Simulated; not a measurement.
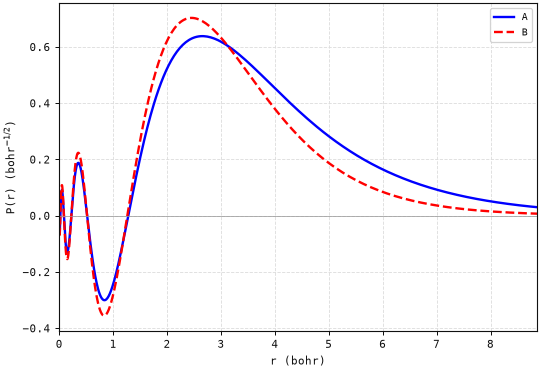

Two charge states of tungsten were computed: W in [Xe] 4f14 5d4 6s2 (open shells shared over both j by 2j + 1); W⁺ in [Xe] 4f14 5d2 6s2 6p1 (open shells shared over both j by 2j + 1). Method: Dirac Kohn-Sham, PBEsol, spin-unpolarised, spherical densities, point nucleus; computed with the in-house radial solver.

The plot shows P(r) = r R(r) of the 6s orbital in both runs (large components where relativistic).

Q: Which curve belongs to which run?

Answer: A is W in [Xe] 4f14 5d4 6s2 (open shells shared over both j by 2j + 1) (⟨r⟩ = 3.16 bohr, eigenvalue −5.75 eV); B is W⁺ in [Xe] 4f14 5d2 6s2 6p1 (open shells shared over both j by 2j + 1) (⟨r⟩ = 2.77 bohr, eigenvalue −15.0 eV). Fewer electrons screen less, so the orbital shrinks.

Run times: of two timed runs behind this, the shorter needed 0.17 s of wall time and the longer 0.2 s, on one thread (processor not recorded).
